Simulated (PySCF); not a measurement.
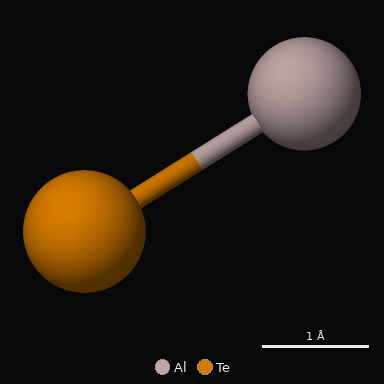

A diatomic species, drawn at its PBE/3-21G (UKS) bond length. State: neutral, doublet. Singly occupied orbitals: σ↑. Program: PySCF 2.14.0; non-relativistic.

Give the equilibrium distance, the harmonic wavenumber and the dissociation energy to ground-configuration atoms with B2PLYP/3-21G (UKS); CCSD(T)/3-21G (UHF); M06-2X/3-21G (UKS); MP2/3-21G (UHF); PBE/3-21G (UKS); PBE0/3-21G (UKS); SCS-MP2/3-21G (UHF); r2SCAN/3-21G (UKS); r2SCAN0/3-21G (UKS).

The species is AlTe.

```tsv
level	r_e (Å)	ω_e (cm⁻¹)	D_e (eV)
B2PLYP/3-21G (UKS)	2.460	367	2.52
CCSD(T)/3-21G (UHF)	2.483	353	2.23
M06-2X/3-21G (UKS)	2.452	345	2.46
MP2/3-21G (UHF)	2.433	404	2.13
PBE/3-21G (UKS)	2.459	369	3.05
PBE0/3-21G (UKS)	2.444	376	2.78
SCS-MP2/3-21G (UHF)	2.441	393	2.02
r2SCAN/3-21G (UKS)	2.440	384	2.97
r2SCAN0/3-21G (UKS)	2.433	384	2.74
```
